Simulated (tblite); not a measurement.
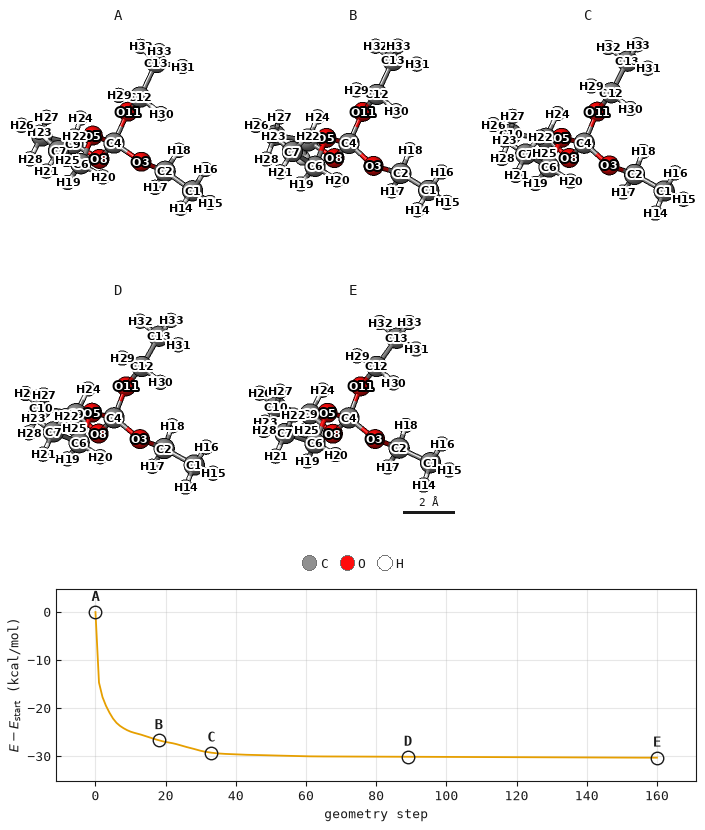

Frames of a relaxation of C9H20O4, marked on the history of the run. The picture is a ball-and-stick view, seen face on.

Theory: GFN2-xTB geometry optimisation, gas phase (tblite). 

Question: What happens along the run?

Answer: H33 moves most after the best rigid fit: 0.86 Å. By element the largest moves are H 0.86 Å, C 0.45 Å, O 0.29 Å. Some distances before and after: O8–C9 1.366 → 1.428 Å, C10–H26 1.142 → 1.087 Å, C6–H20 1.146 → 1.096 Å, C2–O3 1.381 → 1.428 Å. Among the angles between lasting bonds that change: C4–O11–C12 105.7° → 115.1°, C2–C1–H16 102.4° → 110.4°, C7–C6–H20 103.6° → 110.9°. The energy falls by 30.3 kcal/mol in 160 geometry steps. From step 0 to 18: H33 moves most (0.27 Å), energy −26.7 kcal/mol. From step 18 to 33: H31 moves most (0.38 Å), energy −2.59 kcal/mol. From step 33 to 89: H26 moves most (0.27 Å), energy −0.87 kcal/mol. From step 89 to 160: H23 moves most (0.33 Å), energy −0.17 kcal/mol.

| step | E − E(0), kcal/mol |
| --- | --- |
| 0 | 0.00 |
| 1 | -14.66 |
| 2 | -17.67 |
| 3 | -19.50 |
| 4 | -20.93 |
| 5 | -22.14 |
| 6 | -23.04 |
| 7 | -23.67 |
| 8 | -24.15 |
| 9 | -24.55 |
| 10 | -24.87 |
| 18 | -26.65 |
| 26 | -28.07 |
| 34 | -29.33 |
| 42 | -29.65 |
| 49 | -29.78 |
| 57 | -29.93 |
| 65 | -30.03 |
| 73 | -30.05 |
| 81 | -30.08 |
| 89 | -30.11 |
| 97 | -30.13 |
| 105 | -30.16 |
| 113 | -30.18 |
| 121 | -30.20 |
| 128 | -30.23 |
| 136 | -30.24 |
| 144 | -30.25 |
| 152 | -30.26 |
| 160 | -30.28 |

The GFN2-xTB geometry optimisation behind this (33 atoms in its input) needed 1.6 s (wall time) on 2 threads of Intel Xeon 6975P-C, with a peak memory of 0.19 GiB. The host was shared with other jobs, which can slow a run.
